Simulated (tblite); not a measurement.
## Run report: Si2N2H6F, geometry relaxation (part 1 of 3)

Si2N2H6F, multiplicity 2, SMILES N[SiH][SiH](N)F, computed with GFN1-xTB, R-SCC (tblite 0.8.0).

The run did not end well. The geometry comes from this level: GFN2-xTB.

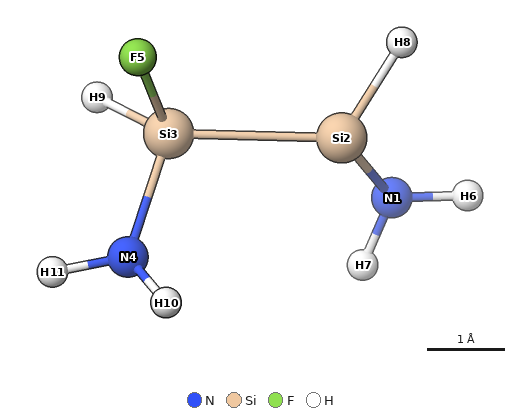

*The structure as given in the input (ball-and-stick view, seen at a tilt; atoms are numbered from 1 in the order of the input).*

Bond lengths as drawn: F–Si 1.63 Å, H–N 1.01 Å, H–Si 1.46 to 1.48 Å, N–Si 1.72 to 1.73 Å and Si–Si 2.27 Å.

**Input file (script.py)**
```python
import json
import numpy as np
from ase.io import read
from tblite.ase import TBLite
from ase.units import Debye
from ase.optimize import MDMin

atoms = read("input.xyz")
start = atoms.get_positions()

atoms.calc = TBLite(method="GFN1-xTB", charge=0, multiplicity=2, verbosity=0)
opt = MDMin(atoms, trajectory="opt.traj", logfile="-")
done = opt.run(fmax=0.05, steps=300)
print("converged:", done, "after", opt.nsteps, "steps")
print(f"Potential energy: {atoms.get_potential_energy():.6f} eV")
print(f"Dipole: {np.linalg.norm(atoms.get_dipole_moment()) / Debye:.4f} D")
print("Charges:", np.round(atoms.get_charges(), 4))
print("Final positions (angstrom):")
for a in atoms:
    print(f"{a.symbol:<2} {a.x:12.6f} {a.y:12.6f} {a.z:12.6f}")
print(f"largest displacement {np.linalg.norm(atoms.positions - start, axis=1).max():.4f} angstrom")
json.dump(dict(energy=atoms.get_potential_energy(), forces=atoms.get_forces().tolist(), dipole=atoms.get_dipole_moment().tolist(), charges=atoms.get_charges().tolist(),
               symbols=atoms.get_chemical_symbols(), start=start.tolist(), final=atoms.positions.tolist(), success=bool(done)), open("results.json", "w"))
```

**File input.xyz**
```
11

N     -1.594920    -1.493900     0.037620
Si    -1.313950     0.174990     0.416670
Si     0.918530     0.565490     0.506260
N      1.464660     0.549760    -1.129140
F      0.979730     2.070890     1.140790
H     -2.520330    -1.880080     0.113880
H     -1.104180    -1.919880    -0.730620
H     -2.155260     0.338270     1.617220
H      2.027870    -0.057740     1.231660
H      0.872730     0.882130    -1.871750
H      2.425130     0.770090    -1.332580
```

Launch command:
```bash
python script.py
```

**The program's output**
```
Step     Time          Energy          fmax
MDMin:    0 20:11:19     -505.443810        1.019465
MDMin:    1 20:11:19     -505.474328        0.452778
MDMin:    2 20:11:19     -505.510706        0.833082
MDMin:    3 20:11:19     -505.461420        2.760563
MDMin:    4 20:11:19     -505.440489        3.506950
MDMin:    5 20:11:19     -505.455866        2.854567
MDMin:    6 20:11:19     -505.528044        1.823444
MDMin:    7 20:11:19     -505.541166        1.362827
MDMin:    8 20:11:19     -505.555871        1.071199
MDMin:    9 20:11:19     -505.561173        0.871204
MDMin:   10 20:11:19     -505.566107        0.848046
MDMin:   11 20:11:19     -505.566966        0.887364
MDMin:   12 20:11:19     -505.567469        1.076945
MDMin:   13 20:11:19     -505.564360        1.216811
MDMin:   14 20:11:19     -505.565148        1.346694
MDMin:   15 20:11:19     -505.564841        1.337880
MDMin:   16 20:11:19     -505.569798        1.265092
MDMin:   17 20:11:19     -505.572909        1.149744
MDMin:   18 20:11:19     -505.576560        1.072678
MDMin:   19 20:11:19     -505.579169        0.978970
MDMin:   20 20:11:19     -505.581654        0.918730
MDMin:   21 20:11:19     -505.583751        0.842038
MDMin:   22 20:11:19     -505.585580        0.791234
MDMin:   23 20:11:19     -505.587245        0.728450
MDMin:   24 20:11:19     -505.588653        0.683641
MDMin:   25 20:11:19     -505.589975        0.632462
MDMin:   26 20:11:19     -505.591062        0.593742
MDMin:   27 20:11:19     -505.592019        0.560642
MDMin:   28 20:11:19     -505.592737        0.538694
MDMin:   29 20:11:19     -505.593350        0.528232
MDMin:   30 20:11:19     -505.593807        0.519144
MDMin:   31 20:11:19     -505.594259        0.518575
MDMin:   32 20:11:19     -505.594668        0.506049
MDMin:   33 20:11:19     -505.595161        0.498408
MDMin:   34 20:11:19     -505.595669        0.470533
MDMin:   35 20:11:19     -505.596253        0.450193
MDMin:   36 20:11:19     -505.596794        0.412091
MDMin:   37 20:11:19     -505.597307        0.392778
MDMin:   38 20:11:19     -505.597749        0.357781
MDMin:   39 20:11:19     -505.598134        0.347270
MDMin:   40 20:11:19     -505.598432        0.323648
MDMin:   41 20:11:19     -505.598671        0.327931
MDMin:   42 20:11:20     -505.598845        0.315952
MDMin:   43 20:11:20     -505.598997        0.328794
MDMin:   44 20:11:20     -505.599134        0.318269
MDMin:   45 20:11:20     -505.599297        0.327654
MDMin:   46 20:11:20     -505.599484        0.308380
MDMin:   47 20:11:20     -505.599714        0.307566
MDMin:   48 20:11:20     -505.599962        0.278076
MDMin:   49 20:11:20     -505.600216        0.271215
MDMin:   50 20:11:20     -505.600444        0.241268
MDMin:   51 20:11:20     -505.600646        0.238567
MDMin:   52 20:11:20     -505.600809        0.215833
MDMin:   53 20:11:20     -505.600935        0.223238
MDMin:   54 20:11:20     -505.601024        0.211050
MDMin:   55 20:11:20     -505.601089        0.226803
MDMin:   56 20:11:20     -505.601140        0.219125
MDMin:   57 20:11:20     -505.601197        0.234466
MDMin:   58 20:11:20     -505.601270        0.222337
MDMin:   59 20:11:20     -505.601372        0.229970
MDMin:   60 20:11:20     -505.601497        0.209356
MDMin:   61 20:11:20     -505.601644        0.209030
MDMin:   62 20:11:20     -505.601792        0.183806
MDMin:   63 20:11:20     -505.601931        0.182704
MDMin:   64 20:11:20     -505.602050        0.161117
MDMin:   65 20:11:20     -505.602144        0.166385
MDMin:   66 20:11:20     -505.602211        0.158645
MDMin:   67 20:11:20     -505.602255        0.167155
MDMin:   68 20:11:20     -505.602281        0.171646
MDMin:   69 20:11:20     -505.602302        0.180745
MDMin:   70 20:11:20     -505.602327        0.187506
MDMin:   71 20:11:20     -505.602369        0.192563
MDMin:   72 20:11:20     -505.602433        0.192258
MDMin:   73 20:11:20     -505.602521        0.189379
MDMin:   74 20:11:20     -505.602625        0.181314
MDMin:   75 20:11:20     -505.602735        0.173261
MDMin:   76 20:11:20     -505.602838        0.163614
MDMin:   77 20:11:20     -505.602927        0.158248
MDMin:   78 20:11:20     -505.602996        0.154127
MDMin:   79 20:11:20     -505.603046        0.156973
MDMin:   80 20:11:20     -505.603076        0.161225
MDMin:   81 20:11:20     -505.603092        0.171203
MDMin:   82 20:11:20     -505.603101        0.179126
MDMin:   83 20:11:20     -505.603113        0.189149
MDMin:   84 20:11:20     -505.603138        0.193071
MDMin:   85 20:11:20     -505.603183        0.196508
MDMin:   86 20:11:20     -505.603248        0.192113
MDMin:   87 20:11:20     -505.603330        0.187666
MDMin:   88 20:11:20     -505.603421        0.176967
MDMin:   89 20:11:20     -505.603508        0.170163
MDMin:   90 20:11:20     -505.603586        0.160744
MDMin:   91 20:11:20     -505.603650        0.158682
MDMin:   92 20:11:20     -505.603696        0.156604
MDMin:   93 20:11:20     -505.603725        0.163224
MDMin:   94 20:11:20     -505.603741        0.168763
MDMin:   95 20:11:20     -505.603748        0.180625
MDMin:   96 20:11:21     -505.603753        0.187562
MDMin:   97 20:11:21     -505.603767        0.197161
MDMin:   98 20:11:21     -505.603795        0.198389
MDMin:   99 20:11:21     -505.603842        0.200360
MDMin:  100 20:11:21     -505.603907        0.193221
MDMin:  101 20:11:21     -505.603983        0.188022
MDMin:  102 20:11:21     -505.604063        0.176232
MDMin:  103 20:11:21     -505.604138        0.170143
MDMin:  104 20:11:21     -505.604202        0.161010
MDMin:  105 20:11:21     -505.604253        0.161071
MDMin:  106 20:11:21     -505.604287        0.160149
MDMin:  107 20:11:21     -505.604307        0.168853
MDMin:  108 20:11:21     -505.604315        0.174824
MDMin:  109 20:11:21     -505.604318        0.187457
MDMin:  110 20:11:21     -505.604323        0.193443
MDMin:  111 20:11:21     -505.604337        0.202502
MDMin:  112 20:11:21     -505.604367        0.201930
MDMin:  113 20:11:21     -505.604415        0.202933
MDMin:  114 20:11:21     -505.604477        0.194133
MDMin:  115 20:11:21     -505.604549        0.188445
MDMin:  116 20:11:21     -505.604620        0.176286
MDMin:  117 20:11:21     -505.604687        0.170906
MDMin:  118 20:11:21     -505.604743        0.162046
MDMin:  119 20:11:21     -505.604786        0.163144
MDMin:  120 20:11:21     -505.604815        0.162460
MDMin:  121 20:11:21     -505.604831        0.171737
MDMin:  122 20:11:21     -505.604837        0.177332
MDMin:  123 20:11:21     -505.604840        0.189839
MDMin:  124 20:11:21     -505.604845        0.194939
MDMin:  125 20:11:21     -505.604860        0.203553
MDMin:  126 20:11:21     -505.604889        0.202104
MDMin:  127 20:11:21     -505.604933        0.202851
MDMin:  128 20:11:21     -505.604991        0.193590
MDMin:  129 20:11:21     -505.605057        0.188097
MDMin:  130 20:11:21     -505.605123        0.175798
MDMin:  131 20:11:21     -505.605184        0.170751
MDMin:  132 20:11:21     -505.605235        0.161887
MDMin:  133 20:11:21     -505.605274        0.163209
MDMin:  134 20:11:21     -505.605300        0.162291
MDMin:  135 20:11:21     -505.605315        0.171476
MDMin:  136 20:11:21     -505.605321        0.176604
MDMin:  137 20:11:21     -505.605324        0.188850
MDMin:  138 20:11:21     -505.605329        0.193507
MDMin:  139 20:11:21     -505.605342        0.201994
MDMin:  140 20:11:21     -505.605368        0.200368
MDMin:  141 20:11:21     -505.605409        0.201257
MDMin:  142 20:11:21     -505.605463        0.192080
MDMin:  143 20:11:21     -505.605523        0.186858
MDMin:  144 20:11:21     -505.605585        0.174577
MDMin:  145 20:11:21     -505.605642        0.169551
MDMin:  146 20:11:21     -505.605690        0.160438
MDMin:  147 20:11:21     -505.605727        0.161438
MDMin:  148 20:11:21     -505.605753        0.159999
MDMin:  149 20:11:21     -505.605767        0.168696
MDMin:  150 20:11:21     -505.605774        0.173345
MDMin:  151 20:11:21     -505.605776        0.185307
MDMin:  152 20:11:21     -505.605780        0.189856
MDMin:  153 20:11:21     -505.605791        0.198480
MDMin:  154 20:11:22     -505.605814        0.197172
MDMin:  155 20:11:22     -505.605851        0.198515
MDMin:  156 20:11:22     -505.605899        0.189827
MDMin:  157 20:11:22     -505.605955        0.184999
MDMin:  158 20:11:22     -505.606013        0.172838
MDMin:  159 20:11:22     -505.606067        0.167643
MDMin:  160 20:11:22     -505.606114        0.158133
MDMin:  161 20:11:22     -505.606150        0.158477
MDMin:  162 20:11:22     -505.606176        0.156335
MDMin:  163 20:11:22     -505.606191        0.164312
MDMin:  164 20:11:22     -505.606198        0.168487
MDMin:  165 20:11:22     -505.606200        0.180173
MDMin:  166 20:11:22     -505.606203        0.184837
MDMin:  167 20:11:22     -505.606211        0.193779
MDMin:  168 20:11:22     -505.606231        0.193107
MDMin:  169 20:11:22     -505.606262        0.195101
MDMin:  170 20:11:22     -505.606306        0.187151
MDMin:  171 20:11:22     -505.606357        0.182794
MDMin:  172 20:11:22     -505.606412        0.170811
MDMin:  173 20:11:22     -505.606463        0.165606
MDMin:  174 20:11:22     -505.606509        0.155828
MDMin:  175 20:11:22     -505.606545        0.155432
MDMin:  176 20:11:22     -505.606571        0.152472
MDMin:  177 20:11:22     -505.606587        0.159460
MDMin:  178 20:11:22     -505.606595        0.162943
MDMin:  179 20:11:22     -505.606598        0.174091
MDMin:  180 20:11:22     -505.606601        0.178745
MDMin:  181 20:11:22     -505.606607        0.187915
MDMin:  182 20:11:22     -505.606623        0.187956
MDMin:  183 20:11:22     -505.606650        0.190719
MDMin:  184 20:11:22     -505.606688        0.183763
MDMin:  185 20:11:22     -505.606735        0.180129
MDMin:  186 20:11:22     -505.606786        0.168583
MDMin:  187 20:11:22     -505.606835        0.163416
MDMin:  188 20:11:22     -505.606879        0.153433
MDMin:  189 20:11:22     -505.606915        0.152281
MDMin:  190 20:11:22     -505.606942        0.148493
MDMin:  191 20:11:22     -505.606960        0.154415
MDMin:  192 20:11:22     -505.606969        0.157156
MDMin:  193 20:11:22     -505.606973        0.167682
MDMin:  194 20:11:22     -505.606975        0.172298
MDMin:  195 20:11:22     -505.606980        0.181653
MDMin:  196 20:11:22     -505.606992        0.182426
MDMin:  197 20:11:22     -505.607015        0.185973
MDMin:  198 20:11:22     -505.607048        0.180085
MDMin:  199 20:11:22     -505.607090        0.177237
MDMin:  200 20:11:22     -505.607137        0.166418
MDMin:  201 20:11:22     -505.607184        0.161271
MDMin:  202 20:11:22     -505.607227        0.151069
MDMin:  203 20:11:22     -505.607263        0.149103
MDMin:  204 20:11:22     -505.607291        0.144448
MDMin:  205 20:11:22     -505.607310        0.149246
MDMin:  206 20:11:22     -505.607321        0.151228
MDMin:  207 20:11:22     -505.607325        0.161116
MDMin:  208 20:11:22     -505.607327        0.165721
MDMin:  209 20:11:23     -505.607331        0.175290
MDMin:  210 20:11:23     -505.607340        0.176852
MDMin:  211 20:11:23     -505.607358        0.181226
MDMin:  212 20:11:23     -505.607387        0.176457
MDMin:  213 20:11:23     -505.607424        0.174425
MDMin:  214 20:11:23     -505.607468        0.164367
MDMin:  215 20:11:23     -505.607513        0.159226
MDMin:  216 20:11:23     -505.607555        0.148798
MDMin:  217 20:11:23     -505.607591        0.145996
MDMin:  218 20:11:23     -505.607620        0.140462
MDMin:  219 20:11:23     -505.607640        0.144117
MDMin:  220 20:11:23     -505.607652        0.145336
MDMin:  221 20:11:23     -505.607658        0.154585
MDMin:  222 20:11:23     -505.607660        0.159198
MDMin:  223 20:11:23     -505.607662        0.168997
MDMin:  224 20:11:23     -505.607668        0.171374
MDMin:  225 20:11:23     -505.607683        0.176588
MDMin:  226 20:11:23     -505.607707        0.172953
MDMin:  227 20:11:23     -505.607740        0.171739
MDMin:  228 20:11:23     -505.607780        0.162446
MDMin:  229 20:11:23     -505.607823        0.157305
MDMin:  230 20:11:23     -505.607864        0.147010
MDMin:  231 20:11:23     -505.607900        0.143659
MDMin:  232 20:11:23     -505.607929        0.137406
MDMin:  233 20:11:23     -505.607951        0.139904
MDMin:  234 20:11:23     -505.607964        0.140186
MDMin:  235 20:11:23     -505.607971        0.148498
MDMin:  236 20:11:23     -505.607974        0.152764
MDMin:  237 20:11:23     -505.607976        0.162447
MDMin:  238 20:11:23     -505.607980        0.165363
MDMin:  239 20:11:23     -505.607991        0.171257
MDMin:  240 20:11:23     -505.608011        0.168740
MDMin:  241 20:11:23     -505.608040        0.168472
MDMin:  242 20:11:23     -505.608076        0.160202
MDMin:  243 20:11:23     -505.608116        0.155557
MDMin:  244 20:11:23     -505.608155        0.145460
MDMin:  245 20:11:23     -505.608191        0.141615
MDMin:  246 20:11:23     -505.608221        0.134671
MDMin:  247 20:11:23     -505.608244        0.136010
MDMin:  248 20:11:23     -505.608259        0.135318
MDMin:  249 20:11:23     -505.608267        0.142633
MDMin:  250 20:11:23     -505.608271        0.146482
MDMin:  251 20:11:23     -505.608273        0.155986
MDMin:  252 20:11:23     -505.608276        0.159392
MDMin:  253 20:11:23     -505.608284        0.165939
MDMin:  254 20:11:23     -505.608300        0.164532
MDMin:  255 20:11:23     -505.608324        0.165233
MDMin:  256 20:11:23     -505.608357        0.158030
MDMin:  257 20:11:23     -505.608393        0.153947
MDMin:  258 20:11:23     -505.608431        0.144039
MDMin:  259 20:11:23     -505.608467        0.139707
MDMin:  260 20:11:23     -505.608497        0.132088
MDMin:  261 20:11:23     -505.608521        0.132291
MDMin:  262 20:11:23     -505.608538        0.130644
MDMin:  263 20:11:23     -505.608548        0.136979
MDMin:  264 20:11:23     -505.608553        0.140421
MDMin:  265 20:11:24     -505.608554        0.149753
MDMin:  266 20:11:24     -505.608556        0.153644
MDMin:  267 20:11:24     -505.608561        0.160834
MDMin:  268 20:11:24     -505.608574        0.160515
MDMin:  269 20:11:24     -505.608594        0.162159
MDMin:  270 20:11:24     -505.608623        0.155994
MDMin:  271 20:11:24     -505.608656        0.152455
MDMin:  272 20:11:24     -505.608693        0.142763
MDMin:  273 20:11:24     -505.608727        0.138273
MDMin:  274 20:11:24     -505.608758        0.130244
MDMin:  275 20:11:24     -505.608783        0.129464
MDMin:  276 20:11:24     -505.608801        0.126856
MDMin:  277 20:11:24     -505.608813        0.132063
MDMin:  278 20:11:24     -505.608819        0.134830
MDMin:  279 20:11:24     -505.608821        0.143671
MDMin:  280 20:11:24     -505.608822        0.147730
MDMin:  281 20:11:24     -505.608826        0.155310
MDMin:  282 20:11:24     -505.608836        0.155921
MDMin:  283 20:11:24     -505.608852        0.158481
MDMin:  284 20:11:24     -505.608877        0.153454
MDMin:  285 20:11:24     -505.608907        0.150684
MDMin:  286 20:11:24     -505.608941        0.141637
MDMin:  287 20:11:24     -505.608975        0.137107
MDMin:  288 20:11:24     -505.609006        0.128769
MDMin:  289 20:11:24     -505.609031        0.127072
MDMin:  290 20:11:24     -505.609051        0.123508
MDMin:  291 20:11:24     -505.609064        0.127535
MDMin:  292 20:11:24     -505.609071        0.129527
MDMin:  293 20:11:24     -505.609074        0.137761
MDMin:  294 20:11:24     -505.609076        0.141867
MDMin:  295 20:11:24     -505.609078        0.149743
MDMin:  296 20:11:24     -505.609085        0.151221
MDMin:  297 20:11:24     -505.609098        0.154683
MDMin:  298 20:11:24     -505.609119        0.150820
MDMin:  299 20:11:24     -505.609146        0.148895
MDMin:  300 20:11:24     -505.609178        0.140597
converged: False after 300 steps
Potential energy: -505.609178 eV
Dipole: 4.0849 D
Charges: [-0.4915  0.1872  0.3646 -0.4944 -0.259   0.2148  0.2095 -0.0749 -0.0622
  0.1994  0.2065]
Final positions (angstrom):
N     -1.673431    -1.432393    -0.085787
Si    -1.301315     0.183912     0.425938
Si     0.950649     0.674988     0.561656
N      1.475335     0.671217    -1.085861
F      0.974718     2.144952     1.220771
H     -2.512596    -1.938510     0.153698
H     -1.176334    -1.953457    -0.792080
H     -2.115895     0.234026     1.648476
H      2.066075     0.037715     1.242347
H      0.886187     0.811434    -1.894422
H      2.426619     0.566136    -1.394725
largest displacement 0.2132 angstrom
```

**Trajectory as extended XYZ (Å, eV, eV/Å), 43 of the 301 frames kept, from step=0 to step=300**
```
11
Properties=species:S:1:pos:R:3:forces:R:3 step=0 energy=-505.44381
N    -1.5949   -1.4939    0.0376   -0.2565   0.3992  -0.1521
Si   -1.3139    0.1750    0.4167   -0.3661   0.0362   0.1309
Si    0.9185    0.5655    0.5063    0.5971   0.5281   0.6355
N     1.4647    0.5498   -1.1291   -0.0452   0.3403   0.2060
F     0.9797    2.0709    1.1408    0.0052  -0.2845  -0.0638
H    -2.5203   -1.8801    0.1139   -0.0692  -0.3422  -0.0134
H    -1.1042   -1.9199   -0.7306    0.0174  -0.3189  -0.0116
H    -2.1553    0.3383    1.6172    0.0771  -0.0767  -0.0421
H     2.0279   -0.0577    1.2317   -0.1372   0.0220  -0.1237
H     0.8727    0.8821   -1.8718    0.0651  -0.1343  -0.2916
H     2.4251    0.7701   -1.3326    0.1125  -0.1692  -0.2742
11
Properties=species:S:1:pos:R:3:forces:R:3 step=7 energy=-505.54117
N    -1.6453   -1.4511    0.0013    0.3952  -0.8035  -1.0273
Si   -1.3219    0.1869    0.4205    0.0654   0.2936   0.0952
Si    0.9402    0.6041    0.5374   -0.0593   0.1107   0.1084
N     1.4635    0.6186   -1.1056    0.3399   0.2276  -0.0819
F     0.9907    2.0866    1.1691    0.0466   0.0502   0.1341
H    -2.5265   -1.9271    0.1169   -0.0054  -0.0677   0.0459
H    -1.1013   -1.9609   -0.7240   -0.5824   0.4870   0.8292
H    -2.1534    0.3235    1.6256    0.0231  -0.0464   0.0088
H     2.0322   -0.0615    1.2280    0.0150   0.0239  -0.0178
H     0.8859    0.8492   -1.8979   -0.0162  -0.1030  -0.0790
H     2.4359    0.7317   -1.3713   -0.2220  -0.1723  -0.0156
```

Timing: the tblite run behind this (11 atoms in its input) lasted 7.2 s of wall time on one thread of Intel Xeon at 2.5 GHz (Skylake/Cascade Lake). The host was shared with other jobs.
